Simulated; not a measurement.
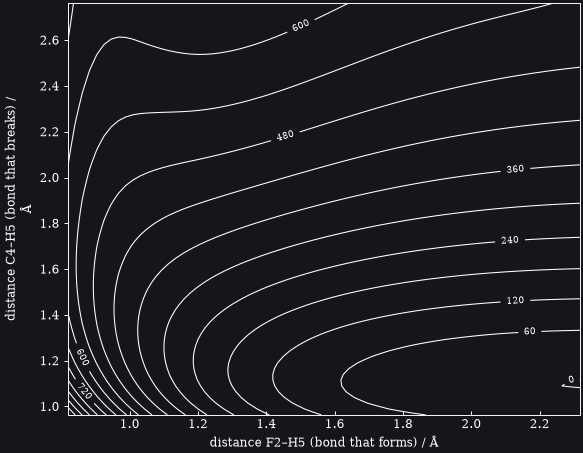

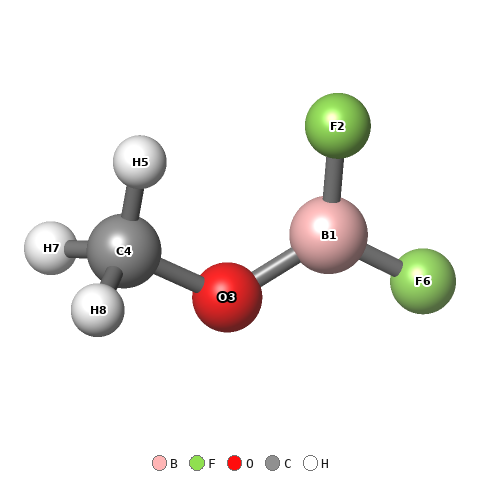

Energy landscape of the reacting system CH₃BF₂O. The first coordinate is: distance F2–H5 (bond that forms); the second: distance C4–H5 (bond that breaks). Relaxed at each point: all other coordinates. The scan uses a 10 × 10 grid. Points are written as (first, second). Energies are in kJ/mol, from the lowest grid point. The reference is spin-restricted, so regions where a bond is pulled apart into radicals lie too high. Level of theory: RKS r2SCAN0-D4/def2-SVP.

In the figure: contour lines labelled in kJ/mol. Between grid points the surface is interpolated. The second picture is the structure at the lowest point.

**Where are the wells?**

The lowest grid point is at (2.319 Å, 1.078 Å). It lies at the edge of the scanned range, so the true minimum may lie outside. The highest grid point, (0.819 Å, 0.963 Å), lies 1030 kJ/mol above the lowest.

Grid values (kJ/mol):

```
second ↓, first →  0.819  0.915  1.048  1.199  1.363  1.538  1.723  1.915  2.114  2.319
            2.763    674    623    630    648    640    616    589    566    549    534
            2.517    652    594    588    595    585    562    536    514    498    488
            2.278    626    559    539    536    522    498    473    452    437    428
            2.047    600    522    487    471    450    424    399    379    365    357
            1.826    580    488    433    401    371    341    315    296    283    276
            1.616    574    463    383    331    288    252    224    204    192    186
            1.419    598    459    348    269    210    166    134    114    102     97
            1.238    673    497    344    233    155    100     64     42     30     25
            1.078    826    601    397    250    149     82     41     17      4      0
            0.963   1030    757    505    324    204    127     81     55     42     37
```

The input of one point:

```yaml
crystal:
  periodic: [false, false, false]
  atoms:
    - { symbol: B, position_ang: [-0.76979, -0.88315, 0.548088] }
    - { symbol: F, position_ang: [-0.568784, -0.325536, 1.732265] }
    - { symbol: O, position_ang: [-0.239571, -0.464397, -0.59965] }
    - { symbol: C, position_ang: [0.607014, 0.664643, -0.561098] }
    - { symbol: H, position_ang: [0.735581, 1.07815, 0.426103] }
    - { symbol: F, position_ang: [-1.563514, -1.928416, 0.567688] }
    - { symbol: H, position_ang: [1.604035, 0.396591, -0.925309] }
    - { symbol: H, position_ang: [0.195128, 1.462015, -1.188085] }
basis:
  gaussian: { orbitals: def2-SVP }
hamiltonian:
  xc: { name: r2SCAN0 }
  dispersion: d4
output:
  forces: true
relax:
  f_tol: 0.02
  max_steps: 50
  escape_saddle: false
  constraints: [{ distance: [1, 4] }, { distance: [3, 4] }]
scf:
  lower_state_search: "off"
```

Time for the 100 points that were run: 19 min on 1 thread of Intel(R) Xeon(R) 6975P-C (Granite Rapids), on a shared host.
